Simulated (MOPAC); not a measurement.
# C2H3N3 (1H-1,2,4-triazole): MNDO

What is the vertical ionisation energy of C2H3N3 (1H-1,2,4-triazole) at MNDO? 

Program for the calculation: MOPAC 23.2.5.

2 further runs of the same task are left out: 2 set aside as unsound or not needed.

## Step 1: Starting point

C2H3N3: 8 atoms, total charge 0, spin state singlet. SMILES: `c1nc[nH]n1`. The shape was relaxed beforehand at MNDO.

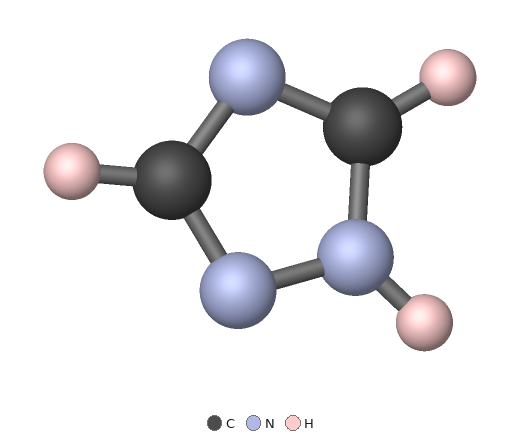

The structure, seen from a chosen angle (carbon dark grey, nitrogen light blue, hydrogen pink).

## Step 2: The harmonic vibrations at MNDO

Input file job.mop:

```
force thermo(200,600,200) singlet mndo aux(precision=6) threads=1
frequencies of C2H3N3
c1nc[nH]n1
C     -0.563285 +1     1.133583 +1    -0.175816 +1
N      0.770084 +1     0.962667 +1     0.197665 +1
C      0.938072 +1    -0.367453 +1     0.265173 +1
N     -0.277698 +1    -0.969425 +1    -0.063653 +1
N     -1.204256 +1    -0.047426 +1    -0.335646 +1
H     -1.018399 +1     2.108450 +1    -0.317555 +1
H      1.841174 +1    -0.907592 +1     0.524792 +1
H     -0.496836 +1    -1.947253 +1    -0.109001 +1
```

The run is started by

```
$ mopac job.mop
```

job.out:

```text
MOPAC v23.2.5
MNDO CALCULATION RESULTS
[...]
           Empirical Formula: C2 H3 N3  =     8 atoms
      MOLECULAR POINT GROUP   :   Cs
[...]
 DIPOLE           X         Y         Z       TOTAL
 POINT-CHG.     0.730     1.695    -0.000     1.846
 HYBRID         0.225     0.793    -0.000     0.825
 SUM            0.955     2.489    -0.001     2.666
          GRADIENT NORM =   0.01558
[...]
          ZERO POINT ENERGY      39.249 KCAL/MOL
[...]
 FREQUENCY           368.05         N 4 -- H 8         +29.0% ( 94.8%)      0.0%
[...]
 FREQUENCY           563.92         N 2 -- C 3         +22.9% ( 65.9%)      0.0%
[...]
 FREQUENCY          1742.15         N 2 -- C 3         +12.4% ( 55.9%)     99.9%
[...]
 FREQUENCY          3468.32         C 1 -- H 6         +76.8% ( 90.1%)    100.0%
[...]
 FREQUENCY          3473.48         C 3 -- H 7         +76.1% ( 89.9%)    100.0%
[...]
 FREQUENCY          3581.87         N 4 -- H 8         +95.5% ( 99.8%)    100.0%
[...]
   TEMP. (K)   PARTITION FUNCTION   H.O.F.    ENTHALPY  HEAT CAPACITY ENTROPY
                                   KCAL/MOL   CAL/MOLE    CAL/K/MOL  CAL/K/MOL
 298.00  VIB.     0.1439D+01                   583.9306     6.3120     2.6827
         ROT.     0.4028D+05                   888.2803     2.9808    24.0523
         INT.     0.5796D+05                  1472.2109     9.2928    26.7351
         TRA.     0.5549D+27                  1480.4672     4.9680    38.6125
         TOT.                       43.674    2952.6781    14.2608    65.3476
 200.00  VIB.     0.1116D+01                   146.2598     2.7462     0.9490
         ROT.     0.2215D+05                   596.1613     2.9808    22.8637
[...]
           FORCE CONSTANT IN CARTESIAN COORDINATES (Millidynes/A)
    ATOM   CHEMICAL       X               Y               Z
   NUMBER   SYMBOL  FORCE CONSTANT  FORCE CONSTANT  FORCE CONSTANT
      1       C       11.488812       15.006343        2.603715
      2       N        9.695554       11.590460        1.334368
      3       C       14.551162       12.301139        2.269124
      4       N       12.940346       16.825747        0.693726
      5       N       11.673492       11.968024        1.184285
      6       H        2.578862        4.938238        0.418862
      7       H        5.780846        1.737531        0.404345
      8       H        1.155156        7.101343        0.126421
[...]
 * JOB ENDED NORMALLY *
[...]
```

Run time: 0.14 s. Hardware: 1 thread of Arm Neoverse N1, shared host.

## Step 3: The doublet cation: the energy at MNDO

Input file run.mop:

```
MNDO DOUBLET CHARGE=1 DISP 1SCF AUX(PRECISION=9) THREADS=1


C     -0.563285 +1     1.133583 +1    -0.175816 +1
N      0.770084 +1     0.962667 +1     0.197665 +1
C      0.938072 +1    -0.367453 +1     0.265173 +1
N     -0.277698 +1    -0.969425 +1    -0.063653 +1
N     -1.204256 +1    -0.047426 +1    -0.335646 +1
H     -1.018399 +1     2.108450 +1    -0.317555 +1
H      1.841174 +1    -0.907592 +1     0.524792 +1
H     -0.496836 +1    -1.947253 +1    -0.109001 +1
```

The run is started by

```
$ mopac run.mop
```

run.out:

```text
MOPAC v23.2.5
MNDO CALCULATION RESULTS
[...]
           Empirical Formula: C2 H3 N3  =     8 atoms
      MOLECULAR POINT GROUP   :   Cs
[...]
     SCF FIELD WAS ACHIEVED
[...]
                              SUM =        273.82100 KCAL/MOL = FINAL HEAT OF FORMATION
          TOTAL ENERGY            =       -908.84413 EV
          ELECTRONIC ENERGY       =      -2871.94461 EV
          CORE-CORE REPULSION     =       1963.10048 EV
          COSMO AREA              =         96.49 SQUARE ANGSTROMS
          COSMO VOLUME            =         81.12 CUBIC ANGSTROMS
          IONIZATION POTENTIAL    =         17.977027 EV
          ALPHA SOMO LUMO (EV)    =        -17.977 -7.224
          BETA  SOMO LUMO (EV)    =        -18.248 -9.653
          NO. OF ALPHA ELECTRONS  =         13
          NO. OF BETA  ELECTRONS  =         12
          MOLECULAR WEIGHT        =         69.0658         POINT GROUP:  Cs
[...]
                             CARTESIAN COORDINATES
   1    C       -0.563285000     1.133583000    -0.175816000
   2    N        0.770084000     0.962667000     0.197665000
   3    C        0.938072000    -0.367453000     0.265173000
   4    N       -0.277698000    -0.969425000    -0.063653000
   5    N       -1.204256000    -0.047426000    -0.335646000
   6    H       -1.018399000     2.108450000    -0.317555000
   7    H        1.841174000    -0.907592000     0.524792000
   8    H       -0.496836000    -1.947253000    -0.109001000
           Empirical Formula: C2 H3 N3  =     8 atoms
      MOLECULAR POINT GROUP   :   Cs
[...]
              NET ATOMIC CHARGES AND DIPOLE CONTRIBUTIONS
  ATOM NO.   TYPE          CHARGE      No. of ELECS.   s-Pop       p-Pop
    1          C           0.241714        3.7583     1.29950     2.45879
    2          N          -0.206960        5.2070     1.77013     3.43683
    3          C           0.301531        3.6985     1.28462     2.41385
    4          N          -0.161330        5.1613     1.49856     3.66277
    5          N           0.091082        4.9089     1.79327     3.11565
    6          H           0.213673        0.7863     0.78633
    7          H           0.212528        0.7875     0.78747
    8          H           0.307761        0.6922     0.69224
 DIPOLE           X         Y         Z       TOTAL
 POINT-CHG.     0.085    -1.619     0.049     1.621
 HYBRID         0.026    -0.789     0.020     0.789
 SUM            0.110    -2.407     0.069     2.411
[...]
                    (S**2)  =    0.778713
[...]
 * JOB ENDED NORMALLY *
[...]
```

Run time: 0.04 s. Hardware: 1 thread of Arm Neoverse N1, shared host.

## Step 4: What came out

Level: MNDO.

| quantity | value |
| --- | --- |
| run 2, MNDO: heat of formation | 43.7 kcal/mol |
| run 2, MNDO: lowest harmonic wavenumber | 368 cm⁻¹ |
| run 2, MNDO: highest harmonic wavenumber | 3582 cm⁻¹ |
| run 2, MNDO: zero-point energy | 164.2 kJ/mol |
| doublet cation: total energy | -33.39941 Eh |
| doublet cation: HOMO energy (over α and β) | -17.98 eV |
| doublet cation: LUMO energy (over α and β) | -9.65 eV |
| doublet cation: heat of formation | 273.8 kcal/mol |
| doublet cation: ⟨S²⟩ | 0.779 |
| vertical ionisation energy (to the doublet cation) | 9.980 eV |

What this shows: Removing an electron at fixed nuclei costs 9.98 eV (230 kcal/mol). All 18 modes (run 2, MNDO) are real, so the shape is a minimum at this level.
